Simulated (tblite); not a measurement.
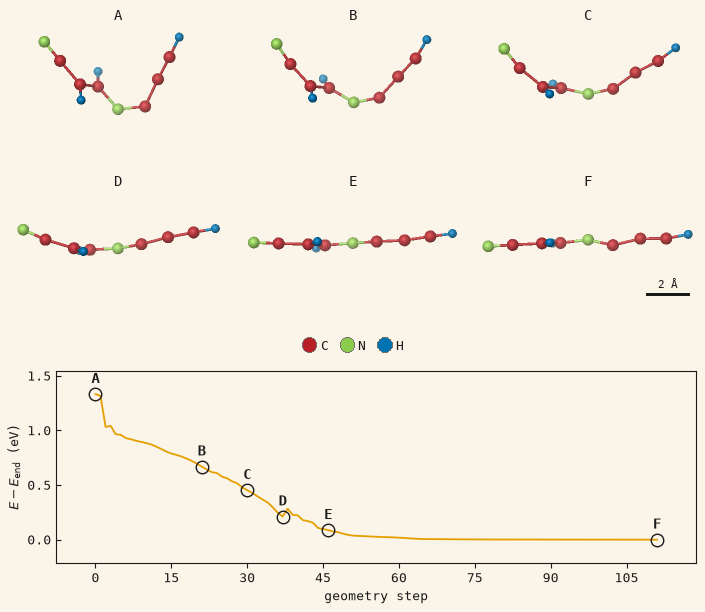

Frames of a relaxation of C$_{6}$H$_{3}$N$_{2}$ (multiplicity 2), marked on the history of the run. The picture is a ball-and-stick view, seen at a tilt.

The calculation used GFN2-xTB geometry optimisation, gas phase in tblite 0.8.0. 

Describe the path.

Answer. The atom that moves furthest after the best rigid fit is an H atom (2.34 Å). By element the largest moves are H 2.34 Å, N 2.20 Å, C 1.45 Å. Near-neighbour distances that change, for instance: C–N 1.414 → 1.308 Å, C–C 1.434 → 1.328 Å, C–N 1.291 → 1.199 Å, C–C 1.440 → 1.388 Å. Bond angles that change, for instance: C–N–C 124.9° → 160.8°, C–C–N 121.8° → 154.4°, C–C–C 177.6° → 167.0°. The energy falls by 1.333 eV in 111 geometry steps. From step 0 to 21: H atoms move most (0.61 Å), energy −0.664 eV. From step 21 to 30: an H atom moves most (0.74 Å), energy −0.216 eV. From step 30 to 37: an N atom moves most (0.91 Å), energy −0.241 eV. From step 37 to 46: an N atom moves most (0.65 Å), energy −0.125 eV. From step 46 to 111: C and N atoms move most (0.20 Å), energy −0.087 eV.

```
step  E − E(0), eV
   0        0.0000
   1       -0.0180
   2       -0.3007
   3       -0.2916
   4       -0.3682
   5       -0.3731
   6       -0.4034
   7       -0.4137
   8       -0.4279
   9       -0.4377
  10       -0.4488
  15       -0.5448
  21       -0.6639
  26       -0.7711
  31       -0.9048
  37       -1.1212
  42       -1.1635
  47       -1.2582
  53       -1.3006
  58       -1.3111
  63       -1.3239
  68       -1.3287
  74       -1.3308
  79       -1.3317
  84       -1.3319
  90       -1.3324
  95       -1.3327
 100       -1.3329
 106       -1.3333
 111       -1.3333
```

Time and hardware: the GFN2-xTB geometry optimisation behind this (11 atoms in its input) needed 0.45 s of wall time on one thread of Arm Neoverse V2, with a peak memory of 0.18 GiB. The host was shared with other jobs, which can slow a run.
